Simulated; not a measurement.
## B$_{2}$N$_{3}$ (charge −1): single-point calculation

- system: B$_{2}$N$_{3}$, charge −1
- method: UKS TPSS/pcseg-2

The geometry comes from this level: r2SCAN-D4/def2-SVPD.

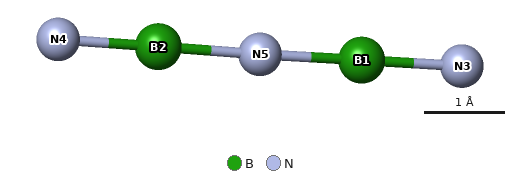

The input geometry (ball-and-stick view, seen at a tilt; atoms are numbered from 1 in the order of the input).

What the run reported:

- outcome: refused by the program
- hardware: 4 threads of Arm Neoverse V2, 23 GiB of memory available, shared host

What went wrong:

This input holds a deliberate fault: method. The program refused the input: “YAML parse error: error: line 13 column 19: hamiltonian.xc: no functional is named "TPSS" …”

The input:
```yaml
crystal:
  periodic: [false, false, false]
  atoms:
    - {symbol: B, position_ang: [-0.664379, 1.110601, -0.333706]}
    - {symbol: B, position_ang: [0.664029, -1.111256, 0.332226]}
    - {symbol: N, position_ang: [-1.315535, 2.208063, -0.655225]}
    - {symbol: N, position_ang: [1.319530, -2.201902, 0.667783]}
    - {symbol: N, position_ang: [-0.003655, -0.005507, -0.011087]}
basis:
  gaussian: {orbitals: pcseg-2, point_charges: [{charge: 1.00, position_ang: [4.596, -0.041, 0.410]}]}
total_charge: -1
magnetization: {spin_polarized: true, initial_magnetization: 0}
hamiltonian: {xc: {name: TPSS}}
scf: {omitted_lower_state_checks: [starts]}
```

Run as:
```bash
dft run in.yaml --threads 4 --pin off --events-out ev --progress --plain --max-ram 3916MiB
```

What the program printed:
```
Error: YAML parse error: error: line 13 column 19: hamiltonian.xc: no functional is named "TPSS"; the names, which are not case-sensitive, are SVWN5, SPW92, PBE, PBE0, PBEsol, revPBE, revPBE0, RPBE, rPW86-PBE, HSE06, wPBEh, LC-wPBE, HISS, HF, BLYP, B3LYP, B3LYP5, BHLYP, CAM-B3LYP, r2SCAN, r2SCANh, r2SCAN0, r2SCAN50, B97, wB97, wB97X, wB97X-V, B97M-V, wB97M-V, B2PLYP, B2GP-PLYP, PBE0-DH, PBE-QIDH
  --> <input>:13:19
   |
11 | total_charge: -1
12 | magnetization: {spin_polarized: true, initial_magnetization: 0}
13 | hamiltonian: {xc: {name: TPSS}}
   |                   ^ hamiltonian.xc: no functional is named "TPSS"; the names, which are not case-sensitive, are SVWN5, SPW92, PBE, PBE0, PBEsol, revPBE, revPBE0, RPBE, rPW86-PBE, HSE06, wPBEh, LC-wPBE, HISS, HF, BLYP, B3LYP, B3LYP5, BHLYP, CAM-B3LYP, r2SCAN, r2SCANh, r2SCAN0, r2SCAN50, B97, wB97, wB97X, wB97X-V, B97M-V, wB97M-V, B2PLYP, B2GP-PLYP, PBE0-DH, PBE-QIDH
14 | scf: {omitted_lower_state_checks: [starts]}
   |
```

The run behind this (5 atoms in its input) lasted 0.05 s of wall time on 4 threads of Arm Neoverse V2. The machine was shared, so the time is rough. The program was a development build.
